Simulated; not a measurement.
# TiSeS3: one candidate of a structure search, part 2 of 2

The task: take a trial cell of TiSeS3 to zero force and stress.

DFT PBE, scalar-relativistic, plane waves, PAW. The steps go on from the part before.

### 3 Full relaxation

The input, input.yaml:

```yaml
crystal:
  lattice:
    - [4.49853277, 0.0, 0.0]
    - [0.0, 4.64364673, 0.0]
    - [0.0, 0.0, 4.88859906]
  atoms:
    - { symbol: Ti, position: [0.5, 0.5, 0.5] }
    - { symbol: Se, position: [0.0, 0.0, 0.0], spin: 0.35 }
    - { symbol: S, position: [0.0, 0.5, 0.5] }
    - { symbol: S, position: [0.5, 0.5, 0.0] }
    - { symbol: S, position: [0.5, 0.0, 0.5] }
basis:
  ecutwfc: 420
kpoints:
  mp_grid: { grid: [8, 8, 8] }
hamiltonian:
  xc: pbe
scf:
  occupations: { method: gaussian, width: 0.1 }
output:
  forces: true
  stress: true
  eigenvalues: true
  populations: true
  write_density: true
  write_potential: true
  elf: true
  volumetric_format: npy
magnetization:
  spin_polarized: true
relax:
  adjacent_minimum: "off"
  f_tol: 0.01
  max_steps: 80
  cell: { stress_tol: 0.05 }
```

Command:

```bash
$ dft run input.yaml --threads 1 --pin off --max-ram 2560MiB --backend cpu --events-out ev --progress --plain --runs-dir out
```

The log of the run:

```text
Warning: RAYON_NUM_THREADS=1 ignored (pool sized by the plan → 1); use --threads N
Engine: dft, x86_64-unknown-linux-gnu
Pseudopotentials: kind: paw
Pseudopotential: Ti, paw, valence charge 12, recommended cutoff 420 eV (normal), Ti.paw
Pseudopotential: Se, paw, valence charge 16, recommended cutoff 420 eV (normal), Se.paw
Pseudopotential: S, paw, valence charge 6, recommended cutoff 420 eV (normal), S.paw
Functional definition: PBE
  parameter kappa = 0.804
  parameter beta = 0.06672455060314922
  exchange = pbe_x(kappa = kappa, mu = beta*pi^2/3)
  correlation = pbe_c(beta = beta)
Crystal: 5 atoms, lattice volume = 102.121 Å³
Basis set: ecut = 420 eV, 2005 PW (Γ), exchange–correlation on 64×64×72 points (8 copies of the dense FFT grid, shifted against one another)
Bands: 29, of which v1, the nominal top of the filled ones, is band 23 counted from 1 (22 counted from 0)
Symmetry: 8 space group operations
Space group: Pmmm (ITA 47), of the structure as read, at distance tolerance 4.7e-5 Å
Magnetic group: BNS 47.249 (UNI 347), of the structure as read, at distance tolerance 4.7e-5 Å
k-points: 125 of 512
Non-local potential: Ti, projectors of the file, l = 0: 3, l = 1: 2, l = 2: 3, l = 3: 1
Non-local potential: Se, projectors of the file, l = 0: 2, l = 1: 2, l = 2: 3, l = 3: 1
Non-local potential: S, projectors of the file, l = 0: 2, l = 1: 2, l = 2: 2
PAW form: soft (Blöchl's): semilocal exchange-correlation on the pseudo side does not see the compensation charge
PAW one-centre angular grid: Ti, 590 points (default); XC on 64 Gauss nodes
PAW one-centre angular grid: Se, 590 points (default); XC on 64 Gauss nodes
PAW one-centre angular grid: S, 110 points (default); XC on 64 Gauss nodes
Initial density: superposition of atomic densities (chi_scale 0.1, normalization cell, long waves kept (reshape's long-wave potential 0.01 eV rms))
Starting moments: Σ|m| = 0.35 μB on 1 of 5 sites
Initial wavefunctions: pseudopotential atomic-orbital guess
Functional: x = pbe(κ = 0.804, μ = 0.2195149727645171), c = pbe(β = 0.06672455060314922)
SCF iter   1: F=—  HF=-10677.279113 eV  |F-HF|=—  |Δ(HF+E_count)|=         —  Δρ=5.16e-2 (↑5.16e-2 ↓4.87e-2)  dr2=2.75e1  dr2_m=2.78e-3  M=0.334 μB ∫|m|=0.437 μB  β_m=0.30  ethr=3.10e-3  ⟨swp⟩=6.1  Hψ=31681  notcnv=0
Mixer restart at iter 1: flushing history
preconditioner: auto → Kerker (q_TF=auto, 2.389 Å⁻¹)  [metal: Δε(μ)=0.003 eV  Ē_g=6.386 eV  σ=0.100 eV  W_gap=0.02  n_scr=26 (ndim 8)  ℏωp=19.4 eV  f_vac=0.000  D(μ)=6.27/eV (n_scr^D=72)]
spin=Collinear: Kerker preconditioning applied to the charge; magnetization (m = ρ↑ − ρ↓) channel mixes plain (no charge-response kernel on spin).
SCF iter   2: F=—  HF=-10676.459110 eV  |F-HF|=—  |Δ(HF+E_count)|=   8.20e-1  Δρ=2.86e-2 (↑2.85e-2 ↓2.86e-2)  dr2=6.36e0  dr2_m=3.62e-4  M=0.323 μB ∫|m|=0.367 μB  β_m=0.29  ethr=3.10e-3  ⟨swp⟩=3.0  Hψ=17471  notcnv=0  defer=177
SCF iter   3: F=—  HF=-10675.952653 eV  |F-HF|=—  |Δ(HF+E_count)|=   5.06e-1  Δρ=1.65e-2 (↑1.65e-2 ↓1.65e-2)  dr2=3.52e0  dr2_m=9.43e-4  M=0.341 μB ∫|m|=0.401 μB  β_m=0.54  ethr=3.10e-3  ⟨swp⟩=2.2  Hψ=11087  notcnv=0  defer=206
SCF iter   4: F=—  HF=-10675.242673 eV  |F-HF|=—  |Δ(HF+E_count)|=   7.10e-1  Δρ=9.49e-3 (↑9.49e-3 ↓8.45e-3)  dr2=1.08e0  dr2_m=4.56e-4  M=0.336 μB ∫|m|=0.438 μB  β_m=0.52  ethr=3.10e-3  ⟨swp⟩=2.8  Hψ=13964  notcnv=0  defer=182
SCF iter   5: F=—  HF=-10675.064719 eV  |F-HF|=—  |Δ(HF+E_count)|=   1.78e-1  Δρ=4.96e-3 (↑4.67e-3 ↓4.96e-3)  dr2=1.67e-1  dr2_m=1.71e-4  M=0.299 μB ∫|m|=0.414 μB  β_m=0.76  ethr=2.34e-3  ⟨swp⟩=2.0  Hψ=9805  notcnv=0  defer=177
SCF iter   6: F=—  HF=-10675.162795 eV  |F-HF|=—  |Δ(HF+E_count)|=         —  Δρ=2.51e-3 (↑2.51e-3 ↓2.25e-3)  dr2=2.56e-2  dr2_m=8.42e-4  M=0.200 μB ∫|m|=0.300 μB  β_m=0.76  ethr=3.64e-4  ⟨swp⟩=2.0  Hψ=11023  notcnv=0  defer=179
Mixer restart at iter 6: flushing history
SCF iter   7: F=—  HF=-10675.166085 eV  |F-HF|=—  |Δ(HF+E_count)|=   3.29e-3  Δρ=3.15e-3 (↑2.63e-3 ↓3.15e-3)  dr2=5.28e-2  dr2_m=4.86e-4  M=0.165 μB ∫|m|=0.259 μB  β_m=0.58  ethr=5.56e-5  ⟨swp⟩=2.0  Hψ=14807  notcnv=0  defer=177
SCF iter   8: F=—  HF=-10675.160129 eV  |F-HF|=—  |Δ(HF+E_count)|=   5.96e-3  Δρ=1.02e-3 (↑7.60e-4 ↓1.02e-3)  dr2=2.40e-3  dr2_m=4.49e-4  M=0.158 μB ∫|m|=0.245 μB  β_m=0.69  ethr=5.56e-5  ⟨swp⟩=2.0  Hψ=10836  notcnv=0  defer=176
SCF iter   9: F=—  HF=-10675.160237 eV  |F-HF|=—  |Δ(HF+E_count)|=   1.08e-4  Δρ=5.92e-4 (↑5.92e-4 ↓3.98e-4)  dr2=2.74e-4  dr2_m=1.98e-4  M=0.113 μB ∫|m|=0.181 μB  β_m=0.81  ethr=5.21e-6  ⟨swp⟩=2.0  Hψ=10521  notcnv=0  defer=174
SCF iter  10: F=—  HF=-10675.160577 eV  |F-HF|=—  |Δ(HF+E_count)|=   3.40e-4  Δρ=4.79e-4 (↑4.79e-4 ↓2.96e-4)  dr2=2.35e-4  dr2_m=1.29e-4  M=0.093 μB ∫|m|=0.150 μB  β_m=0.91  ethr=5.96e-7  ⟨swp⟩=2.0  Hψ=12848  notcnv=0  defer=176
SCF iter  11: F=—  HF=-10675.160703 eV  |F-HF|=—  |Δ(HF+E_count)|=   1.26e-4  Δρ=3.04e-4 (↑3.04e-4 ↓2.89e-4)  dr2=6.40e-5  dr2_m=7.80e-5  M=0.072 μB ∫|m|=0.117 μB  β_m=0.65  ethr=5.11e-7  ⟨swp⟩=2.4  Hψ=12447  notcnv=0  defer=173
SCF iter  12: F=—  HF=-10675.161078 eV  |F-HF|=—  |Δ(HF+E_count)|=   3.75e-4  Δρ=2.25e-4 (↑1.08e-4 ↓2.25e-4)  dr2=6.64e-5  dr2_m=2.28e-5  M=0.039 μB ∫|m|=0.064 μB  β_m=0.98  ethr=1.39e-7  ⟨swp⟩=2.5  Hψ=14572  notcnv=0  defer=174
SCF iter  13: F=—  HF=-10675.161132 eV  |F-HF|=—  |Δ(HF+E_count)|=   5.33e-5  Δρ=8.39e-5 (↑8.28e-5 ↓8.39e-5)  dr2=2.94e-5  dr2_m=3.99e-6  M=0.016 μB ∫|m|=0.028 μB  β_m=0.97  ethr=1.39e-7  ⟨swp⟩=2.0  Hψ=10909  notcnv=0  defer=173
SCF iter  14: F=—  HF=-10675.161135 eV  |F-HF|=—  |Δ(HF+E_count)|=   3.69e-6  Δρ=4.28e-5 (↑4.28e-5 ↓2.74e-5)  dr2=7.16e-6  dr2_m=4.68e-7  M=0.006 μB ∫|m|=0.010 μB  β_m=0.99  ethr=6.40e-8  ⟨swp⟩=2.0  Hψ=10721  notcnv=0  defer=172
SCF iter  15: F=—  HF=-10675.161137 eV  |F-HF|=—  |Δ(HF+E_count)|=   2.00e-6  Δρ=1.46e-5 (↑1.46e-5 ↓1.07e-5)  dr2=1.10e-6  dr2_m=1.15e-8  M=0.001 μB ∫|m|=0.001 μB  β_m=0.99  ethr=1.56e-8  ⟨swp⟩=2.0  Hψ=10704  notcnv=0  defer=172
SCF iter  16: F=—  HF=-10675.161138 eV  |F-HF|=—  |Δ(HF+E_count)|=   3.30e-7  Δρ=1.44e-5 (↑1.31e-5 ↓1.44e-5)  dr2=1.15e-6  dr2_m=6.83e-10  M=0.000 μB ∫|m|=0.000 μB  β_m=0.77  ethr=2.38e-9  ⟨swp⟩=2.0  Hψ=12835  notcnv=0  defer=172
SCF iter  17: F=—  HF=-10675.161138 eV  |F-HF|=—  |Δ(HF+E_count)|=   1.08e-7  Δρ=5.70e-6 (↑5.13e-6 ↓5.70e-6)  dr2=1.70e-7  dr2_m=1.87e-10  M=0.000 μB ∫|m|=0.000 μB  β_m=0.88  ethr=2.38e-9  ⟨swp⟩=1.3  Hψ=7335  notcnv=0  defer=172
SCF iter  18: F=-10675.161138 eV  HF=-10675.161138 eV  |F-HF|=1.32e-8  |Δ(HF+E_count)|=   1.45e-8  Δρ=1.59e-6 (↑1.45e-6 ↓1.59e-6)  dr2=1.57e-8  dr2_m=1.85e-11  M=0.000 μB ∫|m|=0.000 μB  ethr=2.17e-10  ⟨swp⟩=9.0  Hψ=42791  notcnv=0
the search or the solves at the SCF's close seem to have found levels that the self-consistency loop had missed (the run counts 2). By its estimate they hold under 1e-12 electrons; where the run keeps them, the occupations were computed again with them
WARN: the starting moments were not kept: the SCF closed with an absolute magnetisation of 2.2e-5 μB, where they sum to 0.35 μB in size (1 site). That is at most 0.1 of that sum. Measured as dr2_m measures the in/out step, that magnetisation stands 4.1e-11 eV from none, at or under the dr2_threshold of 1.0e-7 eV: it is no larger than a step whose dr2_m would equal this threshold. The system may hold no moment; this SCF shows only that its start led to no more than that. To try another start: raise the starting moments (crystal.atoms[].spin, magnetization.per_species, magnetization.initial_magnetization, or on a non-collinear deck that types none of these the spinor_matrix: blocks that start its atoms; where the total moment is fixed, keep their sum and leave initial_magnetization as it is; typed ones take the place of any that the run laid by itself, positive ones on a crystal's lanthanoids without a Hubbard term where scf.initial_density.shell_occupations: [] is typed) or, if the notice of its spin-set hold's release reads "site moments contracting" or "site moments show no strong build", lengthen the hold (scf.mixing.spin_hold: { on: { confirm: 4 } }). Each may lead to a state that holds a moment. A second SCF, from the converged charge density, with the starting moments and any scf.initial_density.shell_occupations laid on it anew, would have followed, and was not run: the deck does not ask for one (magnetization.retry_lost_moments is false, the default). To let it run, set magnetization.retry_lost_moments: true and run the deck again, where that key's refused combinations let it; where memory then withholds it, that run's warning says so.
SCF 1 converged in 18 iterations: F = -10675.161138 eV  dr2 = 1.57e-8
relax step   1: F+E_penalty+E_count = -10675.16113752 eV  Δ(F+E_penalty+E_count) = +0.000e0 eV  max|allowed force component| = 1.341e-30 eV/Å  Δτ_max = 0.0000 Å  P = +1.704 GPa  Ω = 102.121 Å³  (18 SCF iters, dr2 threshold 1.00e-7 eV, accepted)
[... from here on, the SCF cycles and remarks between the steps are left out ...]
relax step   2: F+E_penalty+E_count = -10675.18135870 eV  Δ(F+E_penalty+E_count) = -2.022e-2 eV  max|allowed force component| = 9.703e-30 eV/Å  Δτ_max = 0.0000 Å  P = +0.256 GPa  Ω = 103.844 Å³  energy of the carried Pulay correction = -8.382e-5 eV  (13 SCF iters, dr2 threshold 5.00e-7 eV, accepted)
relax step   3: F+E_penalty+E_count = -10675.18742307 eV  Δ(F+E_penalty+E_count) = -6.064e-3 eV  max|allowed force component| = 7.983e-29 eV/Å  Δτ_max = 0.0000 Å  P = -0.100 GPa  Ω = 104.194 Å³  energy of the carried Pulay correction = -1.009e-4 eV  (10 SCF iters, dr2 threshold 5.00e-7 eV, accepted)
relax step   4: F+E_penalty+E_count = -10675.18948623 eV  Δ(F+E_penalty+E_count) = -2.063e-3 eV  max|allowed force component| = 9.466e-30 eV/Å  Δτ_max = 0.0000 Å  P = +0.031 GPa  Ω = 103.860 Å³  energy of the carried Pulay correction = -8.500e-5 eV  (12 SCF iters, dr2 threshold 3.11e-7 eV, accepted)
relax step   5: F+E_penalty+E_count = -10675.19024256 eV  Δ(F+E_penalty+E_count) = -7.563e-4 eV  max|allowed force component| = 9.703e-30 eV/Å  Δτ_max = 0.0000 Å  P = +0.041 GPa  Ω = 103.727 Å³  energy of the carried Pulay correction = -7.864e-5 eV  (13 SCF iters, dr2 threshold 5.40e-8 eV, accepted)
relax step   6: F+E_penalty+E_count = -10675.19106068 eV  Δ(F+E_penalty+E_count) = -8.181e-4 eV  max|allowed force component| = 7.889e-31 eV/Å  Δτ_max = 0.0000 Å  P = +0.004 GPa  Ω = 103.551 Å³  energy of the carried Pulay correction = -6.997e-5 eV  (12 SCF iters, dr2 threshold 8.76e-8 eV, accepted)
relax step   7: F+E_penalty+E_count = -10675.19115111 eV  Δ(F+E_penalty+E_count) = -9.044e-5 eV  max|allowed force component| = 1.049e-29 eV/Å  Δτ_max = 0.0000 Å  P = -0.025 GPa  Ω = 103.627 Å³  energy of the carried Pulay correction = -7.364e-5 eV  (13 SCF iters, accepted)
relax step   8: F+E_penalty+E_count = -10675.19123167 eV  Δ(F+E_penalty+E_count) = -8.055e-5 eV  max|allowed force component| = 1.026e-29 eV/Å  Δτ_max = 0.0000 Å  P = -0.023 GPa  Ω = 103.627 Å³  stress off target by 2.81e-2 GPa  SCF on the basis re-selected at this cell (its energy is not comparable with the rows above)  (12 SCF iters)
basis re-selected at this cell: Δ(F+E_penalty+E_count) = -8.055e-5 eV, ΔP = +0.002 GPa vs the last step (what re-selecting the basis moved, of the pressure what is left beyond the Pulay correction that the steps carried, after the strain that the cell walked since its last selection, with what the two solves' SCF thresholds leave and, on support functions, any second-order correction that the steps lacked; it is no measure of the basis error at this ecutwfc). The dense FFT grid was sized anew with the basis: this SCF ran on 32×32×32 points, the steps before it on 32×32×36, so part of this shift can come from that change (see relax.cell in the input reference). This SCF's stress stands 2.81e-2 GPa from its target on what of the cell is left free (relax.cell.stress_tol is 5.00e-2 GPa) and its largest allowed force component is 1.03e-29 eV/Å (relax.f_tol is 1.00e-2 eV/Å): within both
SCF converged after 12 iterations
Magnetization: -0.0000 μB (23.0000 up, 23.0000 down)
Absolute magnetization: 0.0000 μB (∫|ρ↑−ρ↓|, with the PAW one-centre terms)
Spin contamination: 0.0000 ħ² per cell (⟨S²⟩ above its minimum at these occupations)
Per-site moments (μB) at R_I (Å): [(-4.672884923897802e-7, 0.9607900955723877), (-1.308942025565262e-6, 1.3588374453087235), (2.27480701928711e-7, 0.9608962457118566), (3.4722703050305434e-7, 0.9848018761617405), (2.2746218751325265e-7, 0.9607900955723877)]
Free energy (F): -10675.191232 eV
Harris-Foulkes:  -10675.191232 eV  (|F-HF|=8.73e-11)
Internal energy: -10675.168169 eV  (E = F + TS)
E sigma→0 (E₀):  -10675.179700 eV
Entropy (-TS):   -0.023062 eV (-4.612 meV/atom)
Fermi energy:    6.987604 eV
--- Per-component energies (eV) ---
  E_band       = -619.856706
  E_kinetic    = 704.187933
  E_local      = -3976.076817  (includes V_loc(G=0)·N_el)
  E_nonlocal   = -502.081449
  E_hartree    = 1799.370268
  E_xc         = -488.908913
  E_vxc        = -477.024012  (∫ρ·V_xc dr)
  E_paw        = -4759.840014  (= ΣΔE_a)
  E_vpaw       = 32.397666  (= ΣTr[D̂ρ^β])
  E_aug_tail   = -0.000470  (compensation charges beyond the density's cutoff)
  E_ewald      = -3451.818707
  E_smearing   = -0.023062  (= −TS)
  E_closure    = -0.000000  (closes the sum)
  Σ components = -10675.191232   (vs F -10675.191232, Δ=0.00e0)
--- Forces (eV/Å), atoms counted from 1 ---
  atom   1  Ti    -0.00000000     0.00000000     0.00000000
  atom   2  Se    -0.00000000     0.00000000     0.00000000
  atom   3  S      0.00000000     0.00000000     0.00000000
  atom   4  S      0.00000000     0.00000000     0.00000000
  atom   5  S      0.00000000     0.00000000     0.00000000
  max |Σ_I F_I| component: 1.18e-29 eV/Å
--- Stress (GPa, compression-positive) ---
       -0.028122       0.000000       0.000000
        0.000000      -0.024368       0.000000
        0.000000       0.000000      -0.017524
  P = ⅓ Tr σ = -0.0233 GPa (-0.233 kbar)
--- Band table (eV; the first three rows and the last of 250) ---
  k-point 0 ↑: bands = ["-50.2967", "-40.8579", "-40.8570", "-40.8519", "-40.8519", "-40.8502", "-26.5760", "-26.5753", "-26.5752", "-6.8652", "-4.7962", "-4.7714", "-4.3300", "2.6319", "2.7512", "2.7518", "5.7552", "5.7557", "5.8158", "5.9703", "6.0155", "6.0160", "7.1423", "7.1821", "7.1822", "8.1586", "8.1838", "8.1839", "8.5896"]
[... 3 lines left out ...]
--- Relaxed structure (7 steps of the walk, 7 accepted, 1 SCFs on fresh bases) ---
  F+E_penalty+E_count = -10675.19123167 eV   max|allowed force component| = 1.026e-29 eV/Å   (the final SCF, on the basis selected at the relaxed cell)
  cell:  # Å, volume = 103.6268 Å³
    - [4.6588908882999105, 0.0, 0.0]
    - [0.0, 4.658376220957031, 0.0]
    - [0.0, 0.0, 4.774796975329651]
  atoms:
    - { symbol: Ti, position: [0.5, 0.5, 0.5] }
    - { symbol: Se, position: [-1.787929341580365e-88, 0.0, 0.0] }
    - { symbol: S, position: [-1.9667222757384015e-87, 0.5, 0.5] }
    - { symbol: S, position: [0.5, 0.5, 0.0] }
    - { symbol: S, position: [0.5, 0.0, 0.5] }
--- Löwdin populations: 5 sites ---
  site symbol       q [e]    m [muB]
     0     Ti     11.3295    -0.0000
     1     Se     15.9193    -0.0000
     2      S      6.1898     0.0000
     3      S      6.2008     0.0000
     4      S      6.1897     0.0000
  spilling = 0.003715 (of n_electrons = 46.000000)
```

It took 11 min on 1 thread of Intel Xeon Platinum 8259CL at 2.50GHz (Skylake/Cascade Lake), shared host; peak memory 0.86 GiB.

Step by step:

```csv
step,energy from step 1 (eV/cell),largest force component (eV/Å),pressure (GPa),volume (Å³)
1,0.0000,0.0000,1.70,102.12
2,-0.0202,0.0000,0.26,103.84
3,-0.0263,0.0000,-0.10,104.19
4,-0.0283,0.0000,0.03,103.86
5,-0.0291,0.0000,0.04,103.73
6,-0.0299,0.0000,0.00,103.55
7,-0.0300,0.0000,-0.02,103.63
8,-0.0301,0.0000,-0.02,103.63
```

Step 1 is the start. Step 8 repeats the geometry before it on a plane-wave basis chosen anew for that cell, so its energy need not be comparable with the rows above.

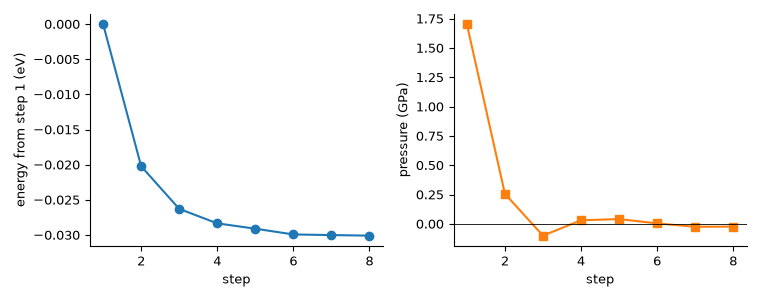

Energy and pressure along the relaxation.

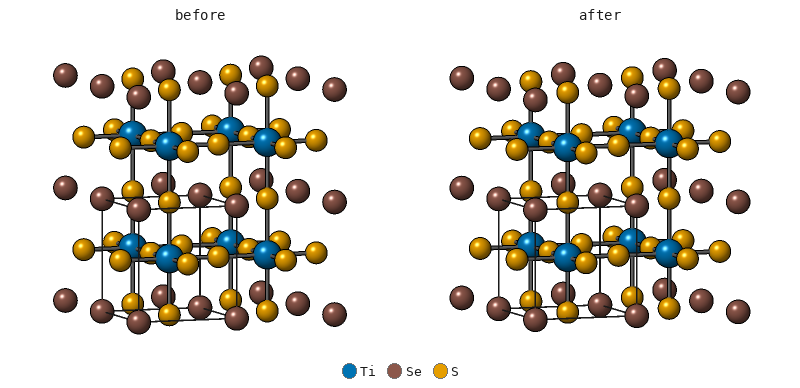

The structure before (left) and after (right) the relaxation, drawn at the same scale.

|  | before | after | change |
| --- | --- | --- | --- |
| a (Å) | 4.499 | 4.659 | +3.6 % |
| b (Å) | 4.644 | 4.658 | +0.3 % |
| c (Å) | 4.889 | 4.775 | -2.3 % |
| volume (Å³/atom) | 20.42 | 20.73 | +1.5 % |
| shortest distance (Å) | 2.249 | 2.329 | +3.6 % |
| space group (0.01 Å) | Pmmm | P4/mmm | changed |

By site:

```tsv
atom	Löwdin electrons
Ti1	11.33
Se2	15.92
S3	6.19
S4	6.20
S5	6.19
```

The Löwdin counts miss 0.17 of the 46 electrons, which the atomic orbitals do not span, so they are no charges.

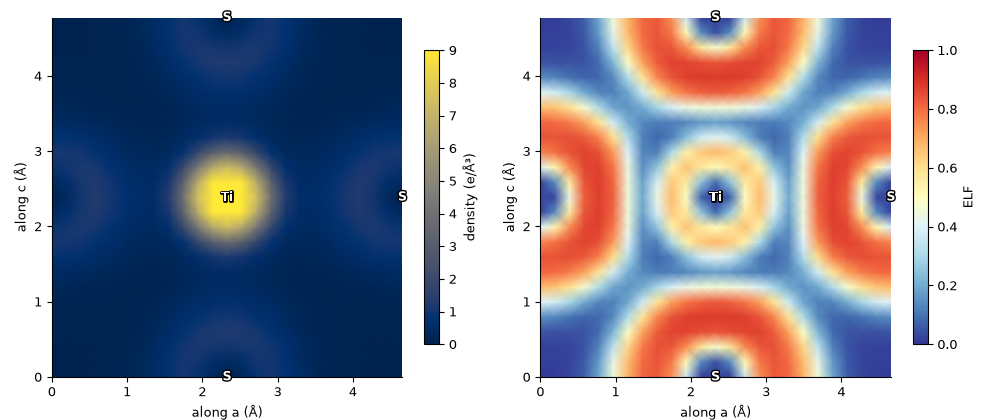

Density (left) and ELF (right) in a lattice plane of the grid's cell (edges 4.66 and 4.77 Å, at 0.500 of the third edge), which holds Ti and S. Only atoms in the plane are labelled; the density scale stops at 9.00 e/Å³. Both are smooth fields of the valence electrons: close to the nuclei they are not physical.

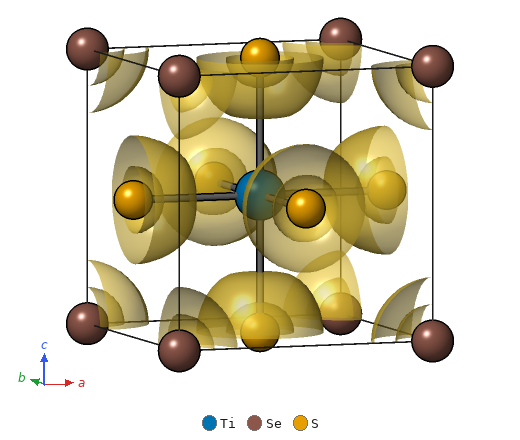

Surface of ELF = 0.74, drawn in one cell.

Maxima of ELF outside the ion cores: 0.88 in the shell around S, 0.8 Å from S; 0.80 in the shell around Se, 0.8 Å from Se.

### 4 Outcome

The summary covers parts 1 to 2. Changes of volume or cell count from the first structure of part 1.

```
                              quantity                                                                      value
symmetry at the end (tolerance 0.05 Å)                                               space group P4/mmm (No. 123)
                     conventional cell  a = 4.659 Å, b = 4.659 Å, c = 4.775 Å, α = 90.00°, β = 90.00°, γ = 90.00°
                                volume                                                              20.73 Å³/atom
              energy over the elements                                                              -0.05 eV/atom
                       gap on the mesh                                                               none (metal)
```

In words: The symmetry goes from space group Pmmm (No. 47) to space group P4/mmm (No. 123), and the volume per atom grows by 1.5 % from the first guess. It lies below the elements, which doesn't yet make it stable: competing phases were not computed in this session. No finished test with a distortion of lower symmetry is shown, so the end may be a saddle point. Other magnetic orders were not searched.
